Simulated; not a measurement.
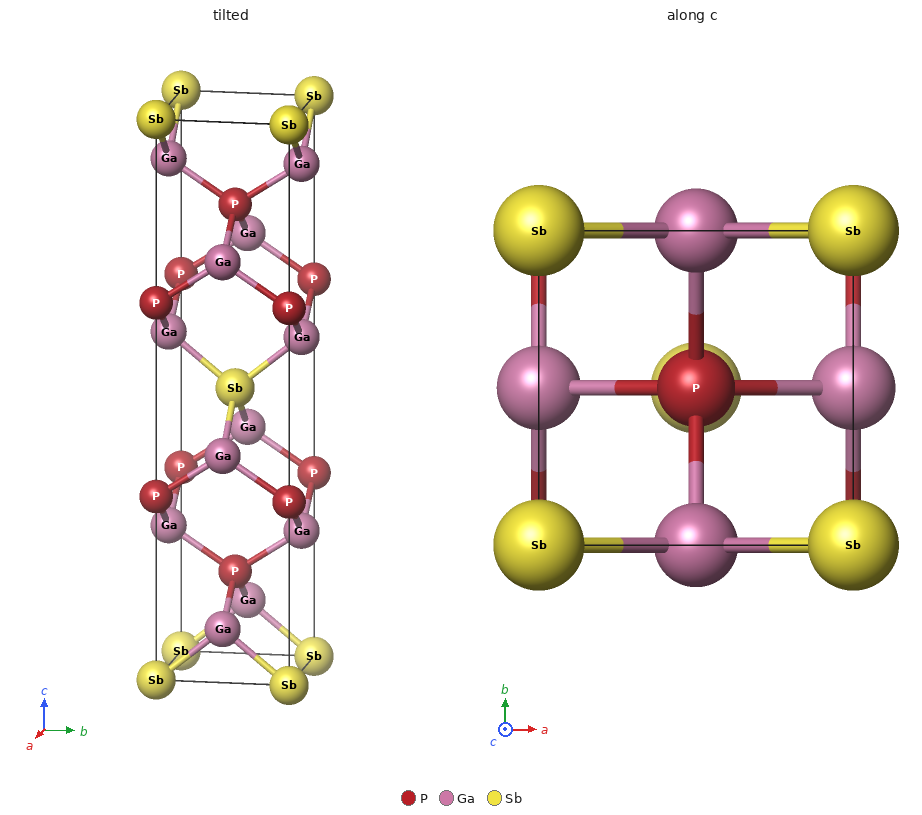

This ball-and-stick model is shown slightly off an axis and along the c axis. Lines trace the edges of the conventional unit cell.

Ga3SbP2, space group I-4m2 (No. 119), a = 4.013 Å, b = 4.013 Å, c = 17.049 Å, α = 90.00°, β = 90.00°, γ = 90.00°. Starting structure: a structure type filled with these elements by a generator (whether the compound takes this form wasn't checked). Earlier steps of the study may have refined or changed the cell and positions. It went into a calculation with the program.

This one geometry was computed with an electronic-structure code (DFT, plane waves, PAW) at five levels of theory: r2SCAN, PBE with spin-orbit coupling, HSE06, PBE0 and PBE. It was relaxed beforehand with r2SCAN.

Which level gives the highest pressure at this volume, and what does that say about its equilibrium volume?

Answer. Highest: PBE with spin-orbit coupling (2.2 GPa) and PBE (2.2 GPa), which points to the largest equilibrium volume. Lowest, with the smallest volume: r2SCAN (0.0 GPa), HSE06 (0.4 GPa) and PBE0 (0.2 GPa). Levels within 0.5 GPa of each other can't be told apart.

How does the band gap change with the level of theory?

Answer. PBE with spin-orbit coupling: a gap of 0.34 eV, direct; PBE: a gap of 0.49 eV, direct; r2SCAN: a gap of 0.83 eV, direct; HSE06: a gap of 1.21 eV, direct; PBE0: a gap of 1.82 eV, direct.

Collect the results in a table.

Answer.
| level | cutoff (eV) | k-mesh of the run's cell | gap (eV) | pressure (GPa) |
| --- | --- | --- | --- | --- |
| r2SCAN | 500 | 10×10×10 | 0.83 | 0.0 |
| PBE with spin-orbit coupling | 420 | 10×10×10 | 0.34 | 2.2 |
| HSE06 | 420 | 6×6×6 | 1.21 | 0.4 |
| PBE0 | 420 | 6×6×6 | 1.82 | 0.2 |
| PBE | 420 | 10×10×10 | 0.49 | 2.2 |

Gaps are taken on the k-mesh, the band path or extra points of each run.

Timing: 5 timed runs behind this (inputs of 6 atoms) needed 28 s to 8.9 min of wall time each (median 2.1 min), on 4 threads of Arm Neoverse V1. For example: PBE band structure, 28 s; r2SCAN single point, 40 s; HSE06 single point, 8.4 min; PBE0 single point, 8.9 min. Launch command: `dft run input.yaml --threads 4 --pin off --max-ram 6451MiB --backend cpu --events-out ev --progress --plain --runs-dir out`. The times give a sense of scale, and aren't a controlled comparison. The hosts were shared, and the program was a development build.
